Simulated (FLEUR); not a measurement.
# Collinear magnetic orders of 2 ML Ni on Ru(0001), hcp site, 3 substrate layers with FLEUR, part 2 of 2

Aim: find out whether 2 ML Ni on Ru(0001), hcp site, 3 substrate layers carries moments, and which collinear order costs least.

FLEUR MaX-R8.1; PBE; all-electron FLAPW film, Dirac cores, scalar-relativistic bands.

So far. Step 2 (Start 1: ferro ++): After 79 cycles the largest moment stands at 0.748 μB.

### Step 4. Run 3 (no spin polarisation)

Without spin polarisation no moment can form, so the difference from the other runs is what forming moments gains.

inp.xml reads:

```
<?xml version="1.0" encoding="UTF-8" standalone="no"?>
<fleurInput fleurInputVersion="0.39">
   <comment>
      Ni2Ru3
   </comment>
   <calculationSetup>
      <cutoffs Kmax="3.68" Gmax="11.0" GmaxXC="11.0" numbands="0"/>
      <scfLoop itmax="120" minDistance="0.00002" maxIterBroyd="15" imix="Anderson" alpha="0.03" precondParam="0.0" spinf="2.0" sdNocoIR="T"/>
      <coreElectrons ctail="T" frcor="F" kcrel="0" coretail_lmax="0"/>
      <xcFunctional name="pbe" relativisticCorrections="F"/>
      <magnetism jspins="1"/>
      <soc l_soc="F" theta="0.0" phi="0.0" spav="F"/>
      <expertModes spex="0" secvar="F"/>
      <geometryOptimization l_f="F" forcealpha="1.0" forcemix="BFGS" epsdisp="0.00001" epsforce="0.00001"/>
      <ldaU l_linMix="F" mixParam="0.05" spinf="1.0"/>
   </calculationSetup>
   <cell>
      <bzIntegration valenceElectrons="78.0" mode="hist" fermiSmearingEnergy="0.00293995">
         <kPointListSelection listName="default-1"/>
         <xi:include xmlns:xi="http://www.w3.org/2001/XInclude" href="kpts.xml"> </xi:include>
      </bzIntegration>
      <xi:include xmlns:xi="http://www.w3.org/2001/XInclude" href="sym.xml"> </xi:include>
      <filmLattice scale="1.0" dVac="21.3" dTilda="23.8">
         <bravaisMatrixFilm>
            <row-1>    5.1132214524806576    -0.0000001170874307</row-1>
            <row-2>   -2.5566106248470737     4.4281797315674236</row-2>
         </bravaisMatrixFilm>
         <vacuumEnergyParameters vacuum="1" spinUp="-.25" spinDown="-.25"/>
         <vacuumEnergyParameters vacuum="2" spinUp="-.25" spinDown="-.25"/>
      </filmLattice>
   </cell>
   <atomSpecies>
      <species name="Ruthenium (Ru)" element="Ru" atomicNumber="44">
         <mtSphere radius="2.43" gridPoints="803" logIncrement="0.016"/>
         <atomicCutoffs lmax="10" lnonsphr="8"/>
         <electronConfig flipSpins="F">
            <coreConfig>(1s1/2) (2s1/2) (2p1/2) (2p3/2) (3s1/2) (3p1/2) (3p3/2) (4s1/2) (3d3/2) (3d5/2)</coreConfig>
            <valenceConfig>(4p1/2) (4p3/2) (5s1/2) (4d3/2) (4d5/2)</valenceConfig>
            <stateOccupation state="(5s1/2)" spinUp="0.500000" spinDown="0.500000"/>
            <stateOccupation state="(4d3/2)" spinUp="1.400000" spinDown="1.400000"/>
            <stateOccupation state="(4d5/2)" spinUp="2.100000" spinDown="2.100000"/>
         </electronConfig>
         <energyParameters s="5" p="5" d="4" f="4"/>
         <lo type="SCLO" l="1" n="4" eDeriv="0"/>
      </species>
      <species name="Nickel (Ni)" element="Ni" atomicNumber="28">
         <mtSphere radius="2.23" gridPoints="737" logIncrement="0.017"/>
         <atomicCutoffs lmax="8" lnonsphr="6"/>
         <electronConfig flipSpins="F">
            <coreConfig>(1s1/2) (2s1/2) (2p1/2) (2p3/2)</coreConfig>
            <valenceConfig>(3s1/2) (3p1/2) (3p3/2) (4s1/2) (3d3/2) (3d5/2)</valenceConfig>
            <stateOccupation state="(3d3/2)" spinUp="1.600000" spinDown="1.600000"/>
            <stateOccupation state="(3d5/2)" spinUp="2.400000" spinDown="2.400000"/>
         </electronConfig>
         <energyParameters s="4" p="4" d="3" f="4"/>
         <lo type="SCLO" l="0" n="3" eDeriv="0"/>
         <lo type="SCLO" l="1" n="3" eDeriv="0"/>
      </species>
   </atomSpecies>
   <atomGroups>
      <atomGroup species="Ruthenium (Ru)">
         <filmPos label="                   1">.0000000000 .0000000000 -7.8210730570</filmPos>
         <force calculate="T" relaxXYZ="TTT"/>
      </atomGroup>
      <atomGroup species="Ruthenium (Ru)">
         <filmPos label="                   2">-1.000/3.000 1.000/3.000 -3.7752955878</filmPos>
         <force calculate="T" relaxXYZ="TTT"/>
      </atomGroup>
      <atomGroup species="Ruthenium (Ru)">
         <filmPos label="                   3">.0000000000 .0000000000 .2705239797</filmPos>
         <force calculate="T" relaxXYZ="TTT"/>
      </atomGroup>
      <atomGroup species="Nickel (Ni)">
         <filmPos label="                   4">-1.000/3.000 1.000/3.000 4.1812499507</filmPos>
         <force calculate="T" relaxXYZ="TTT"/>
      </atomGroup>
      <atomGroup species="Nickel (Ni)">
         <filmPos label="                   5">.0000000000 .0000000000 7.8210730570</filmPos>
         <force calculate="T" relaxXYZ="TTT"/>
      </atomGroup>
   </atomGroups>
   <output dos="F" band="F" slice="F">
      <bandDOS minEnergy="-.5*Htr" maxEnergy="0.5*Htr" sigma="0.015" storeEVData="T"/>
      <plotting iplot="0" polar="F">
         <plot TwoD="T" vec1="  1.0  0.0  0.0" vec2="  0.0  1.0  0.0" vec3="  0.0  0.0  1.0" zero="  0.0  0.0 -0.5" file="plot"/>
      </plotting>
      <moessbauerParams electricFieldGradient="F" isomerShift="F" coreHyperfine="F" valenceHyperfine="F"/>
   </output>
</fleurInput>
```

crystal.txt reads:

```
Ni2Ru3
&input film=T cartesian=F /
2.70580026699  -0.00000006196  0.00000000000
-1.35290007984  2.34329179976  0.00000000000
0.00000000000  0.00000000000  1.00000000000
1.8897261246
1.0 1.0 1.0

5
44 0.00000000000  0.00000000000  -7.82107305699
44 0.66666666667  0.33333333333  -3.77529558784
44 0.00000000000  0.00000000000  0.27052397965
28 0.66666666667  0.33333333333  4.18124995071
28 0.00000000000  0.00000000000  7.82107305699

&kpt div1=12 div2=12 div3=1 gamma=T /
```

On the command line:

```
$ OMP_NUM_THREADS=1 inpgen -f crystal.txt > inpgen.log  # inp.xml is then edited as shown
$ OMP_NUM_THREADS=1 mpirun -n 4 fleur_MPI > fleur.log
```

The program printed:

```text
[banner, memory and clock lines left out]
Welcome to FLEUR        (www.flapw.de)
      MaX-Release 8.1          (www.max-centre.eu)

 ========== k-point set info ==========
 Selected k-point list: default-1
 k-point list type: mesh
 0 x 0 x 0
 Number of k points: 20

 [... set-up left out ...]
 Iteration:     1   Distance:      35.67250849 me/bohr^3
 Iteration:     2   Distance:     127.04440917 me/bohr^3
 Iteration:     3   Distance:      30.68227160 me/bohr^3
 Iteration:     4   Distance:      35.82589882 me/bohr^3
 Iteration:     5   Distance:      32.55497766 me/bohr^3
[...]
<FermiEnergy value="-0.1809977863" units="Htr"/>
         [... left out ...]
         <totalEnergy value="   -16637.1521581400" units="Htr">
            <sumOfEigenvalues value="    -9950.7340394344">
               <coreElectrons value="-9861.4295822977"/>
               <valenceElectrons value="-89.3044571368"/>
            </sumOfEigenvalues>
         [... left out ...]
            <freeEnergy value="-16637.1587958538"/>
            <extrapolationTo0K value="-16637.1554769969"/>
         </totalEnergy>
         <densityConvergence units="me/bohr^3">
            <chargeDensity spin="1" distance="0.0000131010"/>
         </densityConvergence>
      </iteration>
```

Wall time 1.8 min (4 MPI ranks of Arm Neoverse V2, shared host); peak memory 0.35 GiB; 7.1 min of CPU time.

This step gave:

```
free energy                                                       : -452720.1540 eV
program's band gap on this mesh (in a metal only a level spacing) : 0.02737 eV
final state                                                       : non-magnetic (no spin polarisation)
```

It lies 28.2 meV a seeded atom over the first start.

### Step 5. Energies of the orders

Free energies are divided by the number of seeded atoms.

Orders:

| start | final state | typed order kept | energy over the lowest (meV a seeded atom) | largest sphere moment (μB) | net moment (μB a primitive cell) | mesh matched | CPU time (s) |
| --- | --- | --- | --- | --- | --- | --- | --- |
| ferro ++ | ferromagnetic | yes | 0 | 0.7482 | 1.166 | yes | 1028 |
| no spin polarisation | non-magnetic | - | 28.19 | 0 | 0 | yes | 426.4 |

### Step 6. Spin–orbit coupling, moments along z

Spin–orbit coupling ties the spins to the lattice and lets orbital moments form.

A new self-consistent run of the start ferro ++, with the moments along z.

inp.xml reads:

```
<?xml version="1.0" encoding="UTF-8" standalone="no"?>
<fleurInput fleurInputVersion="0.39">
   <comment>
      Ni2Ru3
   </comment>
   <calculationSetup>
      <cutoffs Kmax="3.68" Gmax="11.0" GmaxXC="11.0" numbands="178"/>
      <scfLoop itmax="120" minDistance="0.00002" maxIterBroyd="15" imix="Anderson" alpha="0.03" precondParam="0.0" spinf="2.0" sdNocoIR="T"/>
      <coreElectrons ctail="T" frcor="F" kcrel="0" coretail_lmax="0"/>
      <xcFunctional name="pbe" relativisticCorrections="F"/>
      <magnetism jspins="2"/>
      <soc l_soc="T" theta="0.0" phi="0.0" spav="F"/>
      <expertModes spex="0" secvar="F"/>
      <geometryOptimization l_f="F" forcealpha="1.0" forcemix="BFGS" epsdisp="0.00001" epsforce="0.00001"/>
      <ldaU l_linMix="F" mixParam="0.05" spinf="1.0"/>
   </calculationSetup>
   <cell>
      <bzIntegration valenceElectrons="78.0" mode="hist" fermiSmearingEnergy="0.00293995">
         <kPointListSelection listName="default-1"/>
         <xi:include xmlns:xi="http://www.w3.org/2001/XInclude" href="kpts.xml"> </xi:include>
      </bzIntegration>
      <xi:include xmlns:xi="http://www.w3.org/2001/XInclude" href="sym.xml"> </xi:include>
      <filmLattice scale="1.0" dVac="21.3" dTilda="23.8">
         <bravaisMatrixFilm>
            <row-1>    5.1132214524806576    -0.0000001170874307</row-1>
            <row-2>   -2.5566106248470737     4.4281797315674236</row-2>
         </bravaisMatrixFilm>
         <vacuumEnergyParameters vacuum="1" spinUp="-.25" spinDown="-.25"/>
         <vacuumEnergyParameters vacuum="2" spinUp="-.25" spinDown="-.25"/>
      </filmLattice>
   </cell>
   <atomSpecies>
      <species name="Ruthenium (Ru)" element="Ru" atomicNumber="44">
         <mtSphere radius="2.43" gridPoints="803" logIncrement="0.016"/>
         <atomicCutoffs lmax="10" lnonsphr="8"/>
         <electronConfig flipSpins="F">
            <coreConfig>(1s1/2) (2s1/2) (2p1/2) (2p3/2) (3s1/2) (3p1/2) (3p3/2) (4s1/2) (3d3/2) (3d5/2)</coreConfig>
            <valenceConfig>(4p1/2) (4p3/2) (5s1/2) (4d3/2) (4d5/2)</valenceConfig>
            <stateOccupation state="(5s1/2)" spinUp="0.500000" spinDown="0.500000"/>
            <stateOccupation state="(4d3/2)" spinUp="1.400000" spinDown="1.400000"/>
            <stateOccupation state="(4d5/2)" spinUp="2.100000" spinDown="2.100000"/>
         </electronConfig>
         <energyParameters s="5" p="5" d="4" f="4"/>
         <lo type="SCLO" l="1" n="4" eDeriv="0"/>
      </species>
      <species name="Nickel (Ni1.000" element="Ni" atomicNumber="28">
         <mtSphere radius="2.23" gridPoints="737" logIncrement="0.017"/>
         <atomicCutoffs lmax="8" lnonsphr="6"/>
         <electronConfig flipSpins="F">
            <coreConfig>(1s1/2) (2s1/2) (2p1/2) (2p3/2)</coreConfig>
            <valenceConfig>(3s1/2) (3p1/2) (3p3/2) (4s1/2) (3d3/2) (3d5/2)</valenceConfig>
            <stateOccupation state="(3d3/2)" spinUp="1.6" spinDown="1.6"/>
            <stateOccupation state="(3d5/2)" spinUp="2.9" spinDown="1.9"/>
         </electronConfig>
         <energyParameters s="4" p="4" d="3" f="4"/>
         <lo type="SCLO" l="0" n="3" eDeriv="0"/>
         <lo type="SCLO" l="1" n="3" eDeriv="0"/>
      </species>
   </atomSpecies>
   <atomGroups>
      <atomGroup species="Ruthenium (Ru)">
         <filmPos label="                   1">.0000000000 .0000000000 -7.8210730570</filmPos>
         <force calculate="T" relaxXYZ="TTT"/>
      </atomGroup>
      <atomGroup species="Ruthenium (Ru)">
         <filmPos label="                   2">-1.000/3.000 1.000/3.000 -3.7752955878</filmPos>
         <force calculate="T" relaxXYZ="TTT"/>
      </atomGroup>
      <atomGroup species="Ruthenium (Ru)">
         <filmPos label="                   3">.0000000000 .0000000000 .2705239797</filmPos>
         <force calculate="T" relaxXYZ="TTT"/>
      </atomGroup>
      <atomGroup species="Nickel (Ni1.000">
         <filmPos label="                   4">-1.000/3.000 1.000/3.000 4.1812499507</filmPos>
         <force calculate="T" relaxXYZ="TTT"/>
      </atomGroup>
      <atomGroup species="Nickel (Ni1.000">
         <filmPos label="                   5">.0000000000 .0000000000 7.8210730570</filmPos>
         <force calculate="T" relaxXYZ="TTT"/>
      </atomGroup>
   </atomGroups>
   <output dos="F" band="F" slice="F">
      <bandDOS minEnergy="-.5*Htr" maxEnergy="0.5*Htr" sigma="0.015" storeEVData="T"/>
      <plotting iplot="0" polar="F">
         <plot TwoD="T" vec1="  1.0  0.0  0.0" vec2="  0.0  1.0  0.0" vec3="  0.0  0.0  1.0" zero="  0.0  0.0 -0.5" file="plot"/>
      </plotting>
      <moessbauerParams electricFieldGradient="F" isomerShift="F" coreHyperfine="F" valenceHyperfine="F"/>
   </output>
</fleurInput>
```

crystal.txt reads:

```
Ni2Ru3
&input film=T cartesian=F /
2.70580026699  -0.00000006196  0.00000000000
-1.35290007984  2.34329179976  0.00000000000
0.00000000000  0.00000000000  1.00000000000
1.8897261246
1.0 1.0 1.0

5
44 0.00000000000  0.00000000000  -7.82107305699
44 0.66666666667  0.33333333333  -3.77529558784
44 0.00000000000  0.00000000000  0.27052397965
28 0.66666666667  0.33333333333  4.18124995071 : 1.000
28 0.00000000000  0.00000000000  7.82107305699 : 1.000

&soc 0.0000000 0.0000000 /
&kpt div1=12 div2=12 div3=1 gamma=T /
```

The program printed:

```text
[banner, memory and clock lines left out]
Welcome to FLEUR        (www.flapw.de)
      MaX-Release 8.1          (www.max-centre.eu)

 ========== k-point set info ==========
 Selected k-point list: default-1
 k-point list type: mesh
 0 x 0 x 0
 Number of k points: 52

 [... set-up left out ...]
 Iteration:     1   Distance:      34.28618739 me/bohr^3
 Iteration:     2   Distance:     117.73253362 me/bohr^3
 Iteration:     3   Distance:      31.76291739 me/bohr^3
 Iteration:     4   Distance:      37.40759315 me/bohr^3
 Iteration:     5   Distance:      32.74531783 me/bohr^3
 Iteration:     6   Distance:      31.62896224 me/bohr^3
 Iteration:     7   Distance:      29.36222500 me/bohr^3
 Iteration:     8   Distance:      20.79358937 me/bohr^3
 Iteration:     9   Distance:      19.79461227 me/bohr^3
 Iteration:    10   Distance:      20.34153745 me/bohr^3
[... 56 iterations left out ...]
 Iteration:    67   Distance:       0.00017572 me/bohr^3
 Iteration:    68   Distance:       0.00016758 me/bohr^3
 Iteration:    69   Distance:       0.00010948 me/bohr^3
 Iteration:    70   Distance:       0.00006872 me/bohr^3
 Iteration:    71   Distance:       0.00004388 me/bohr^3
 Iteration:    72   Distance:       0.00026200 me/bohr^3
 Iteration:    73   Distance:       0.00003082 me/bohr^3
 Iteration:    74   Distance:       0.00003910 me/bohr^3
 Iteration:    75   Distance:       0.00003937 me/bohr^3
 Iteration:    76   Distance:       0.00001643 me/bohr^3

 ********************************************************************
 Run finished successfully
 Stop message:
   all done
 ********************************************************************

--- out.xml (last complete iteration) ---
<iteration numberForCurrentRun="   76" overallNumber="   76">
         [... left out ...]
         <bandgap value="0.0069051339" units="eV"/>
         <sumValenceSingleParticleEnergies value="-89.2567210256" units="Htr"/>
         <FermiEnergy value="-0.1768275618" units="Htr"/>
         [... left out ...]
         <magneticMomentsInMTSpheres units="muBohr">
            <globalMagMoment atomType="1" vec="0.00000   0.00000  -0.01918"/>
            <globalMagMoment atomType="2" vec="0.00000   0.00000  -0.02891"/>
            <globalMagMoment atomType="3" vec="0.00000   0.00000   0.04677"/>
            <globalMagMoment atomType="4" vec="0.00000   0.00000   0.48395"/>
            <globalMagMoment atomType="5" vec="0.00000   0.00000   0.73997"/>
         </magneticMomentsInMTSpheres>
         <orbitalMomentsInMTSpheres units="muBohr">
            <globalMagMoment atomType="1" vec="0.00000   0.00000   0.00034"/>
            <globalMagMoment atomType="2" vec="0.00000   0.00000  -0.00043"/>
            <globalMagMoment atomType="3" vec="0.00000   0.00000   0.00149"/>
            <globalMagMoment atomType="4" vec="0.00000   0.00000   0.04779"/>
            <globalMagMoment atomType="5" vec="0.00000   0.00000   0.07830"/>
         </orbitalMomentsInMTSpheres>
         [... left out ...]
         <totalEnergy value="   -16637.1689069833" units="Htr">
            <sumOfEigenvalues value="    -9950.4119636924">
               <coreElectrons value="-9861.1552426668"/>
               <valenceElectrons value="-89.2567210256"/>
            </sumOfEigenvalues>
         [... left out ...]
            <freeEnergy value="-16637.1745176828"/>
            <extrapolationTo0K value="-16637.1717123330"/>
         </totalEnergy>
         <densityConvergence units="me/bohr^3">
            <chargeDensity spin="1" distance="0.0000040529"/>
            <chargeDensity spin="2" distance="0.0000135386"/>
            <overallChargeDensity distance="0.0000113814"/>
            <spinDensity distance="0.0000164288"/>
         </densityConvergence>
      </iteration>
```

The job ended after 22 min (4 MPI ranks; peak memory 0.87 GiB).

Spin moment in the muffin-tin sphere by atom:

| atom | spin moment in the muffin-tin sphere (μB) |
| --- | --- |
| Ru1 | -0.019 |
| Ru2 | -0.029 |
| Ru3 | 0.047 |
| Ni4 | 0.484 |
| Ni5 | 0.740 |

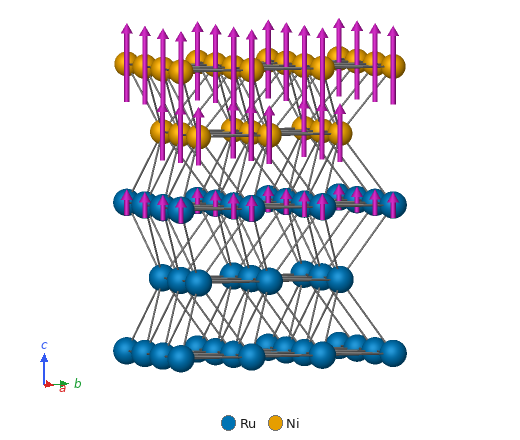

Spin moment in the muffin-tin sphere as arrows, the longest 0.74 μB. Up and down stand for the sign. Arrows give size and sign along the axis of quantisation, drawn up and down the page. Each arrow also spans its atom, so small moments look longer than they are. 3×3×1 cells are drawn. Some periodic images of atoms are drawn too.

This step gave:

```yaml
free_energy: -452720.5818 eV
program_s_band_gap_on_this_mesh_in_a_metal_only_a_level_spacing: 0.006905 eV
magnetization: 1.152 μB
final_state: ferromagnetic
orbital_moment_along_the_spin: 0.0783 μB
```

Orbital moment in the sphere, along the spin axis by atom:

| atom | orbital moment in the sphere, along the spin axis (μB) |
| --- | --- |
| Ru1 | 0.0003 |
| Ru2 | -0.0004 |
| Ru3 | 0.0015 |
| Ni4 | 0.0478 |
| Ni5 | 0.0783 |

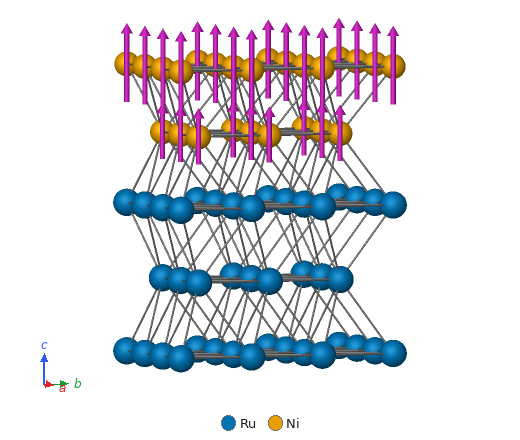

Orbital moment in the sphere, along the spin axis as arrows, the longest 0.0783 μB. Up and down stand for the sign. Arrows give size and sign along the axis of quantisation, drawn up and down the page. 3×3×1 cells are drawn. Some periodic images of atoms are drawn too.

### Step 7. Outcome

```yaml
lower_run: with moments
largest_site_spin_moment: 0.748 μB
next_finished_state: non-magnetic, 28.2 meV a seeded atom higher
energy_gained_by_spin_polarisation: 28.2 meV a seeded atom
orbital_moment_on_the_atom_of_largest_spin_along_its_spin_spin_orbit_run: 0.0783 μB
```

No opposed order could be compared. The parallel start holds moments up to 0.748 μB. Spin polarisation gains little, as in a weak itinerant magnet. 1 start gave no converged result and is missing from the ranking; where cut off, the energy had nearly settled 28 meV a seeded atom over the lowest. The orbital moment is parallel to the spin, as Hund's third rule has it for a shell over half filled. No antiferromagnetic order was obtained, so the session says nothing on how the moments order. A substrate of 3 unrelaxed layers is a model; thickness and relaxation can move these numbers.

[Logs and program files are shortened in this print: banners, set-up blocks, solver, clock and traceback lines can be left out without a mark of their own.]

[Logs are printed without paths, hosts, clocks, repeated set-up lines and the standing remarks that a program may print on its own settings, such as how far it seeks lower states.]

[Hosts, paths, dates, database ids (printed as entryN), source tags and the programs' standing remarks are cut or masked in the printed files.]

[Where a cell is said to come from a database of computed structures, the database is the Materials Project.]
